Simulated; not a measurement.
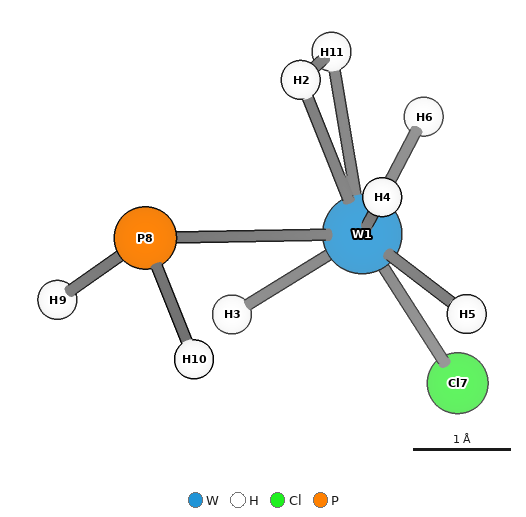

The starting structure (ball-and-stick view, seen at a tilt; atoms are numbered from 1 in the order of the input). Sticks mark near contacts. Bond lengths as drawn: Cl–W 2.36 Å, H–H 0.84 Å, H–P 1.44 to 1.45 Å, H–W 1.68 to 1.93 Å and P–W 2.70 Å.

# WPH$_{8}$Cl: molecular dynamics (part 1 of 3)

- system: WPH$_{8}$Cl
- method: RKS BLYP-D4/def2-SVP

It belongs to a series of runs on one base structure; here: dynamics from the highest image of the converged band. Figures and captions count atoms from 1; the log counts them from 0 in places.

**Output**
```
Engine: dft, aarch64-unknown-linux-gnu
Functional definition: BLYP
  parameter beta = 0.0042
  parameter a = 0.04918
  parameter b = 0.132
  parameter c = 0.2533
  parameter d = 0.349
  exchange = b88_x(beta = beta)
  correlation = lyp_c(a = a, b = b, c = c, d = d)
1173 factors; their error is unknown
mean field evaluation 1: about -23756.0141 eV, gradient 1.9e1 eV
mean field evaluation 2: about -23754.9041 eV, gradient 3.0e1 eV
mean field evaluation 4: about -23757.4256 eV, gradient 4.4e0 eV
mean field evaluation 8: about -23757.4834 eV, gradient 1.7e-1 eV
mean field evaluation 16: about -23757.4362 eV, gradient 1.9e-4 eV
mean field -23757.43619954 eV, -873.0696769644 hartree, gradient 2.5e-5 eV, S^2 0.000000; 0 other end points of the search recorded, 0 dependent functions left out
the calculation of the forces begins
reference -23757.43661025 eV, -873.0696920579 hartree; 27, 27 occupied and 81, 81 virtual orbitals, 1173 factors
md step     0: t =     0.00 fs  T =   300.0 K  F+E_penalty+E_count = -23758.04355450 eV  E_kin = 0.349002 eV  conserved = -23757.69455251 eV  (30 SCF iters)
these checks for a lower state are left out or cut short: starts, cluster_reference, orbital_swaps, neighbouring_geometries, increment
1173 factors; their error is unknown
mean field -23757.43346853 eV, -873.0695766015 hartree, gradient 2.2e-5 eV, S^2 0.000000; 0 other end points of the search recorded, 0 dependent functions left out
the calculation of the forces begins
reference -23757.43387916 eV, -873.0695916920 hartree; 27, 27 occupied and 81, 81 virtual orbitals, 1173 factors
md step     1: t =     0.50 fs  T =   297.9 K  F+E_penalty+E_count = -23758.04106690 eV  E_kin = 0.346535 eV  conserved = -23757.69453141 eV  (33 SCF iters, 11 dispersion substeps)
[... from here on the SCF iterations and repeated set-up lines of each step are left out, up to the last step ...]
md step     2: t =     1.00 fs  T =   291.4 K  F+E_penalty+E_count = -23758.03347623 eV  E_kin = 0.338997 eV  conserved = -23757.69447950 eV  (33 SCF iters, 11 dispersion substeps)
md step     3: t =     1.50 fs  T =   281.2 K  F+E_penalty+E_count = -23758.02158430 eV  E_kin = 0.327180 eV  conserved = -23757.69440461 eV  (33 SCF iters, 11 dispersion substeps)
md step     4: t =     2.00 fs  T =   268.4 K  F+E_penalty+E_count = -23758.00655530 eV  E_kin = 0.312237 eV  conserved = -23757.69431815 eV  (33 SCF iters, 11 dispersion substeps)
md step     5: t =     2.50 fs  T =   254.0 K  F+E_penalty+E_count = -23757.98974050 eV  E_kin = 0.295508 eV  conserved = -23757.69423222 eV  (33 SCF iters, 11 dispersion substeps)
md step     6: t =     3.00 fs  T =   239.3 K  F+E_penalty+E_count = -23757.97248810 eV  E_kin = 0.278330 eV  conserved = -23757.69415802 eV  (33 SCF iters, 11 dispersion substeps)
md step     7: t =     3.50 fs  T =   225.1 K  F+E_penalty+E_count = -23757.95596761 eV  E_kin = 0.261864 eV  conserved = -23757.69410369 eV  (33 SCF iters, 11 dispersion substeps)
md step     8: t =     4.00 fs  T =   212.3 K  F+E_penalty+E_count = -23757.94103921 eV  E_kin = 0.246965 eV  conserved = -23757.69407373 eV  (33 SCF iters, 11 dispersion substeps)
md step     9: t =     4.50 fs  T =   201.2 K  F+E_penalty+E_count = -23757.92818452 eV  E_kin = 0.234117 eV  conserved = -23757.69406792 eV  (33 SCF iters, 11 dispersion substeps)
md step    10: t =     5.00 fs  T =   192.1 K  F+E_penalty+E_count = -23757.91750699 eV  E_kin = 0.223425 eV  conserved = -23757.69408200 eV  (33 SCF iters, 11 dispersion substeps)
md step    11: t =     5.50 fs  T =   184.5 K  F+E_penalty+E_count = -23757.90879448 eV  E_kin = 0.214685 eV  conserved = -23757.69410961 eV  (33 SCF iters, 11 dispersion substeps)
md step    12: t =     6.00 fs  T =   178.3 K  F+E_penalty+E_count = -23757.90162401 eV  E_kin = 0.207482 eV  conserved = -23757.69414236 eV  (34 SCF iters, 11 dispersion substeps)
md step    13: t =     6.50 fs  T =   173.1 K  F+E_penalty+E_count = -23757.89549099 eV  E_kin = 0.201319 eV  conserved = -23757.69417211 eV  (34 SCF iters, 11 dispersion substeps)
md step    14: t =     7.00 fs  T =   168.3 K  F+E_penalty+E_count = -23757.88993753 eV  E_kin = 0.195746 eV  conserved = -23757.69419183 eV  (34 SCF iters, 11 dispersion substeps)
md step    15: t =     7.50 fs  T =   163.7 K  F+E_penalty+E_count = -23757.88466321 eV  E_kin = 0.190467 eV  conserved = -23757.69419669 eV  (34 SCF iters, 11 dispersion substeps)
md step    16: t =     8.00 fs  T =   159.4 K  F+E_penalty+E_count = -23757.87960310 eV  E_kin = 0.185419 eV  conserved = -23757.69418436 eV  (34 SCF iters, 11 dispersion substeps)
md step    17: t =     8.50 fs  T =   155.4 K  F+E_penalty+E_count = -23757.87496360 eV  E_kin = 0.180808 eV  conserved = -23757.69415554 eV  (34 SCF iters, 11 dispersion substeps)
md step    18: t =     9.00 fs  T =   152.2 K  F+E_penalty+E_count = -23757.87120922 eV  E_kin = 0.177095 eV  conserved = -23757.69411447 eV  (31 SCF iters, 11 dispersion substeps)
md step    19: t =     9.50 fs  T =   150.4 K  F+E_penalty+E_count = -23757.86899661 eV  E_kin = 0.174929 eV  conserved = -23757.69406802 eV  (34 SCF iters, 11 dispersion substeps)
md step    20: t =    10.00 fs  T =   150.5 K  F+E_penalty+E_count = -23757.86906271 eV  E_kin = 0.175037 eV  conserved = -23757.69402538 eV  (34 SCF iters, 11 dispersion substeps)
md step    21: t =    10.50 fs  T =   153.1 K  F+E_penalty+E_count = -23757.87208010 eV  E_kin = 0.178084 eV  conserved = -23757.69399611 eV  (33 SCF iters, 11 dispersion substeps)
md step    22: t =    11.00 fs  T =   158.6 K  F+E_penalty+E_count = -23757.87850697 eV  E_kin = 0.184519 eV  conserved = -23757.69398822 eV  (34 SCF iters, 11 dispersion substeps)
md step    23: t =    11.50 fs  T =   167.2 K  F+E_penalty+E_count = -23757.88846365 eV  E_kin = 0.194458 eV  conserved = -23757.69400592 eV  (34 SCF iters, 11 dispersion substeps)
md step    24: t =    12.00 fs  T =   178.5 K  F+E_penalty+E_count = -23757.90166788 eV  E_kin = 0.207619 eV  conserved = -23757.69404859 eV  (34 SCF iters, 11 dispersion substeps)
md step    25: t =    12.50 fs  T =   192.0 K  F+E_penalty+E_count = -23757.91744631 eV  E_kin = 0.223336 eV  conserved = -23757.69411057 eV  (34 SCF iters, 11 dispersion substeps)
md step    26: t =    13.00 fs  T =   206.9 K  F+E_penalty+E_count = -23757.93482249 eV  E_kin = 0.240640 eV  conserved = -23757.69418261 eV  (34 SCF iters, 11 dispersion substeps)
md step    27: t =    13.50 fs  T =   222.1 K  F+E_penalty+E_count = -23757.95266015 eV  E_kin = 0.258406 eV  conserved = -23757.69425392 eV  (34 SCF iters, 11 dispersion substeps)
md step    28: t =    14.00 fs  T =   236.8 K  F+E_penalty+E_count = -23757.96982994 eV  E_kin = 0.275515 eV  conserved = -23757.69431502 eV  (34 SCF iters, 11 dispersion substeps)
md step    29: t =    14.50 fs  T =   250.1 K  F+E_penalty+E_count = -23757.98536267 eV  E_kin = 0.291004 eV  conserved = -23757.69435848 eV  (34 SCF iters, 11 dispersion substeps)
md step    30: t =    15.00 fs  T =   261.5 K  F+E_penalty+E_count = -23757.99856533 eV  E_kin = 0.304185 eV  conserved = -23757.69438031 eV  (34 SCF iters, 11 dispersion substeps)
md step    31: t =    15.50 fs  T =   270.5 K  F+E_penalty+E_count = -23758.00908345 eV  E_kin = 0.314703 eV  conserved = -23757.69438029 eV  (34 SCF iters, 11 dispersion substeps)
md step    32: t =    16.00 fs  T =   277.3 K  F+E_penalty+E_count = -23758.01690728 eV  E_kin = 0.322546 eV  conserved = -23757.69436114 eV  (33 SCF iters, 11 dispersion substeps)
md step    33: t =    16.50 fs  T =   281.9 K  F+E_penalty+E_count = -23758.02232857 eV  E_kin = 0.328001 eV  conserved = -23757.69432755 eV  (33 SCF iters, 11 dispersion substeps)
md step    34: t =    17.00 fs  T =   285.0 K  F+E_penalty+E_count = -23758.02586107 eV  E_kin = 0.331574 eV  conserved = -23757.69428658 eV  (32 SCF iters, 11 dispersion substeps)
md step    35: t =    17.50 fs  T =   287.0 K  F+E_penalty+E_count = -23758.02813430 eV  E_kin = 0.333889 eV  conserved = -23757.69424549 eV  (33 SCF iters, 11 dispersion substeps)
md step    36: t =    18.00 fs  T =   288.5 K  F+E_penalty+E_count = -23758.02977938 eV  E_kin = 0.335569 eV  conserved = -23757.69421084 eV  (33 SCF iters, 11 dispersion substeps)
md step    37: t =    18.50 fs  T =   289.8 K  F+E_penalty+E_count = -23758.03132151 eV  E_kin = 0.337133 eV  conserved = -23757.69418807 eV  (31 SCF iters, 11 dispersion substeps)
md step    38: t =    19.00 fs  T =   291.3 K  F+E_penalty+E_count = -23758.03309316 eV  E_kin = 0.338912 eV  conserved = -23757.69418112 eV  (33 SCF iters, 11 dispersion substeps)
md step    39: t =    19.50 fs  T =   293.1 K  F+E_penalty+E_count = -23758.03517868 eV  E_kin = 0.340988 eV  conserved = -23757.69419101 eV  (33 SCF iters, 11 dispersion substeps)
md step    40: t =    20.00 fs  T =   295.0 K  F+E_penalty+E_count = -23758.03740085 eV  E_kin = 0.343184 eV  conserved = -23757.69421665 eV  (33 SCF iters, 11 dispersion substeps)
md step    41: t =    20.50 fs  T =   296.6 K  F+E_penalty+E_count = -23758.03934671 eV  E_kin = 0.345094 eV  conserved = -23757.69425317 eV  (33 SCF iters, 11 dispersion substeps)
md step    42: t =    21.00 fs  T =   297.5 K  F+E_penalty+E_count = -23758.04043723 eV  E_kin = 0.346143 eV  conserved = -23757.69429473 eV  (33 SCF iters, 11 dispersion substeps)
md step    43: t =    21.50 fs  T =   297.2 K  F+E_penalty+E_count = -23758.04002564 eV  E_kin = 0.345692 eV  conserved = -23757.69433378 eV  (33 SCF iters, 11 dispersion substeps)
md step    44: t =    22.00 fs  T =   295.0 K  F+E_penalty+E_count = -23758.03751736 eV  E_kin = 0.343155 eV  conserved = -23757.69436261 eV  (33 SCF iters, 11 dispersion substeps)
md step    45: t =    22.50 fs  T =   290.6 K  F+E_penalty+E_count = -23758.03249154 eV  E_kin = 0.338117 eV  conserved = -23757.69437454 eV  (33 SCF iters, 11 dispersion substeps)
md step    46: t =    23.00 fs  T =   284.0 K  F+E_penalty+E_count = -23758.02480299 eV  E_kin = 0.330438 eV  conserved = -23757.69436540 eV  (33 SCF iters, 11 dispersion substeps)
md step    47: t =    23.50 fs  T =   275.3 K  F+E_penalty+E_count = -23758.01464241 eV  E_kin = 0.320307 eV  conserved = -23757.69433506 eV  (33 SCF iters, 11 dispersion substeps)
md step    48: t =    24.00 fs  T =   265.0 K  F+E_penalty+E_count = -23758.00253635 eV  E_kin = 0.308249 eV  conserved = -23757.69428745 eV  (33 SCF iters, 11 dispersion substeps)
md step    49: t =    24.50 fs  T =   253.6 K  F+E_penalty+E_count = -23757.98928149 eV  E_kin = 0.295051 eV  conserved = -23757.69423021 eV  (33 SCF iters, 11 dispersion substeps)
md step    50: t =    25.00 fs  T =   242.1 K  F+E_penalty+E_count = -23757.97582061 eV  E_kin = 0.281647 eV  conserved = -23757.69417375 eV  (33 SCF iters, 11 dispersion substeps)
md step    51: t =    25.50 fs  T =   231.2 K  F+E_penalty+E_count = -23757.96308151 eV  E_kin = 0.268954 eV  conserved = -23757.69412789 eV  (34 SCF iters, 11 dispersion substeps)
md step    52: t =    26.00 fs  T =   221.5 K  F+E_penalty+E_count = -23757.95181835 eV  E_kin = 0.257718 eV  conserved = -23757.69410049 eV  (34 SCF iters, 11 dispersion substeps)
md step    53: t =    26.50 fs  T =   213.5 K  F+E_penalty+E_count = -23757.94249066 eV  E_kin = 0.248396 eV  conserved = -23757.69409473 eV  (34 SCF iters, 11 dispersion substeps)
md step    54: t =    27.00 fs  T =   207.3 K  F+E_penalty+E_count = -23757.93521390 eV  E_kin = 0.241105 eV  conserved = -23757.69410850 eV  (34 SCF iters, 11 dispersion substeps)
md step    55: t =    27.50 fs  T =   202.6 K  F+E_penalty+E_count = -23757.92979173 eV  E_kin = 0.235656 eV  conserved = -23757.69413523 eV  (34 SCF iters, 11 dispersion substeps)
md step    56: t =    28.00 fs  T =   199.1 K  F+E_penalty+E_count = -23757.92581752 eV  E_kin = 0.231652 eV  conserved = -23757.69416601 eV  (31 SCF iters, 11 dispersion substeps)
md step    57: t =    28.50 fs  T =   196.5 K  F+E_penalty+E_count = -23757.92281304 eV  E_kin = 0.228621 eV  conserved = -23757.69419217 eV  (34 SCF iters, 11 dispersion substeps)
md step    58: t =    29.00 fs  T =   194.4 K  F+E_penalty+E_count = -23757.92036488 eV  E_kin = 0.226158 eV  conserved = -23757.69420727 eV  (34 SCF iters, 11 dispersion substeps)
md step    59: t =    29.50 fs  T =   192.6 K  F+E_penalty+E_count = -23757.91822653 eV  E_kin = 0.224018 eV  conserved = -23757.69420844 eV  (34 SCF iters, 11 dispersion substeps)
md step    60: t =    30.00 fs  T =   191.0 K  F+E_penalty+E_count = -23757.91636683 eV  E_kin = 0.222171 eV  conserved = -23757.69419625 eV  (34 SCF iters, 11 dispersion substeps)
md step    61: t =    30.50 fs  T =   189.8 K  F+E_penalty+E_count = -23757.91496440 eV  E_kin = 0.220790 eV  conserved = -23757.69417398 eV  (34 SCF iters, 11 dispersion substeps)
md step    62: t =    31.00 fs  T =   189.3 K  F+E_penalty+E_count = -23757.91435935 eV  E_kin = 0.220213 eV  conserved = -23757.69414633 eV  (34 SCF iters, 11 dispersion substeps)
md step    63: t =    31.50 fs  T =   189.9 K  F+E_penalty+E_count = -23757.91498202 eV  E_kin = 0.220864 eV  conserved = -23757.69411814 eV  (34 SCF iters, 11 dispersion substeps)
md step    64: t =    32.00 fs  T =   191.8 K  F+E_penalty+E_count = -23757.91727816 eV  E_kin = 0.223185 eV  conserved = -23757.69409321 eV  (34 SCF iters, 11 dispersion substeps)
md step    65: t =    32.50 fs  T =   195.6 K  F+E_penalty+E_count = -23757.92164689 eV  E_kin = 0.227573 eV  conserved = -23757.69407407 eV  (33 SCF iters, 13 dispersion substeps)
md step    66: t =    33.00 fs  T =   201.4 K  F+E_penalty+E_count = -23757.92839812 eV  E_kin = 0.234336 eV  conserved = -23757.69406209 eV  (33 SCF iters, 13 dispersion substeps)
md step    67: t =    33.50 fs  T =   209.5 K  F+E_penalty+E_count = -23757.93772829 eV  E_kin = 0.243670 eV  conserved = -23757.69405794 eV  (33 SCF iters, 13 dispersion substeps)
md step    68: t =    34.00 fs  T =   219.8 K  F+E_penalty+E_count = -23757.94970745 eV  E_kin = 0.255645 eV  conserved = -23757.69406209 eV  (33 SCF iters, 13 dispersion substeps)
md step    69: t =    34.50 fs  T =   232.3 K  F+E_penalty+E_count = -23757.96426944 eV  E_kin = 0.270194 eV  conserved = -23757.69407540 eV  (33 SCF iters, 13 dispersion substeps)
md step    70: t =    35.00 fs  T =   246.8 K  F+E_penalty+E_count = -23757.98120056 eV  E_kin = 0.287102 eV  conserved = -23757.69409867 eV  (33 SCF iters, 13 dispersion substeps)
md step    71: t =    35.50 fs  T =   263.0 K  F+E_penalty+E_count = -23758.00013044 eV  E_kin = 0.305998 eV  conserved = -23757.69413197 eV  (33 SCF iters, 13 dispersion substeps)
md step    72: t =    36.00 fs  T =   280.5 K  F+E_penalty+E_count = -23758.02053467 eV  E_kin = 0.326361 eV  conserved = -23757.69417400 eV  (34 SCF iters, 13 dispersion substeps)
md step    73: t =    36.50 fs  T =   298.7 K  F+E_penalty+E_count = -23758.04175941 eV  E_kin = 0.347538 eV  conserved = -23757.69422140 eV  (34 SCF iters, 13 dispersion substeps)
md step    74: t =    37.00 fs  T =   317.0 K  F+E_penalty+E_count = -23758.06307506 eV  E_kin = 0.368806 eV  conserved = -23757.69426947 eV  (34 SCF iters, 13 dispersion substeps)
md step    75: t =    37.50 fs  T =   334.8 K  F+E_penalty+E_count = -23758.08375358 eV  E_kin = 0.389441 eV  conserved = -23757.69431253 eV  (31 SCF iters, 13 dispersion substeps)
md step    76: t =    38.00 fs  T =   351.4 K  F+E_penalty+E_count = -23758.10315697 eV  E_kin = 0.408812 eV  conserved = -23757.69434519 eV  (34 SCF iters, 13 dispersion substeps)
md step    77: t =    38.50 fs  T =   366.6 K  F+E_penalty+E_count = -23758.12081642 eV  E_kin = 0.426452 eV  conserved = -23757.69436434 eV  (34 SCF iters, 13 dispersion substeps)
md step    78: t =    39.00 fs  T =   380.0 K  F+E_penalty+E_count = -23758.13647936 eV  E_kin = 0.442110 eV  conserved = -23757.69436972 eV  (34 SCF iters, 13 dispersion substeps)
md step    79: t =    39.50 fs  T =   391.8 K  F+E_penalty+E_count = -23758.15011111 eV  E_kin = 0.455747 eV  conserved = -23757.69436394 eV  (32 SCF iters, 13 dispersion substeps)
md step    80: t =    40.00 fs  T =   401.9 K  F+E_penalty+E_count = -23758.16184930 eV  E_kin = 0.467497 eV  conserved = -23757.69435238 eV  (32 SCF iters, 13 dispersion substeps)
md step    81: t =    40.50 fs  T =   410.5 K  F+E_penalty+E_count = -23758.17192173 eV  E_kin = 0.477581 eV  conserved = -23757.69434087 eV  (33 SCF iters, 13 dispersion substeps)
md step    82: t =    41.00 fs  T =   418.0 K  F+E_penalty+E_count = -23758.18055478 eV  E_kin = 0.486221 eV  conserved = -23757.69433384 eV  (34 SCF iters, 13 dispersion substeps)
md step    83: t =    41.50 fs  T =   424.3 K  F+E_penalty+E_count = -23758.18790232 eV  E_kin = 0.493570 eV  conserved = -23757.69433277 eV  (33 SCF iters, 13 dispersion substeps)
md step    84: t =    42.00 fs  T =   429.5 K  F+E_penalty+E_count = -23758.19402018 eV  E_kin = 0.499684 eV  conserved = -23757.69433605 eV  (34 SCF iters, 13 dispersion substeps)
md step    85: t =    42.50 fs  T =   433.7 K  F+E_penalty+E_count = -23758.19889356 eV  E_kin = 0.504555 eV  conserved = -23757.69433871 eV  (34 SCF iters, 13 dispersion substeps)
md step    86: t =    43.00 fs  T =   436.8 K  F+E_penalty+E_count = -23758.20251028 eV  E_kin = 0.508175 eV  conserved = -23757.69433485 eV  (35 SCF iters, 13 dispersion substeps)
md step    87: t =    43.50 fs  T =   438.9 K  F+E_penalty+E_count = -23758.20495199 eV  E_kin = 0.510633 eV  conserved = -23757.69431921 eV  (34 SCF iters, 13 dispersion substeps)
md step    88: t =    44.00 fs  T =   440.3 K  F+E_penalty+E_count = -23758.20647556 eV  E_kin = 0.512186 eV  conserved = -23757.69428911 eV  (34 SCF iters, 13 dispersion substeps)
md step    89: t =    44.50 fs  T =   441.2 K  F+E_penalty+E_count = -23758.20755761 eV  E_kin = 0.513313 eV  conserved = -23757.69424486 eV  (34 SCF iters, 13 dispersion substeps)
md step    90: t =    45.00 fs  T =   442.4 K  F+E_penalty+E_count = -23758.20888863 eV  E_kin = 0.514698 eV  conserved = -23757.69419048 eV  (34 SCF iters, 13 dispersion substeps)
md step    91: t =    45.50 fs  T =   444.6 K  F+E_penalty+E_count = -23758.21131288 eV  E_kin = 0.517180 eV  conserved = -23757.69413278 eV  (34 SCF iters, 13 dispersion substeps)
```

Time and hardware: a run of the BLYP-D4/def2-SVP dynamics calculation behind this (11 atoms in its input) needed 8 min (wall time) on 2 threads of Arm Neoverse V2, with a peak memory of 0.15 GiB. Command: `dft run input.yaml --threads 2 --pin off --max-ram 3072MiB --backend cpu --events-out ev --progress --plain --runs-dir out`. The host was shared with other jobs. The program was a development build.
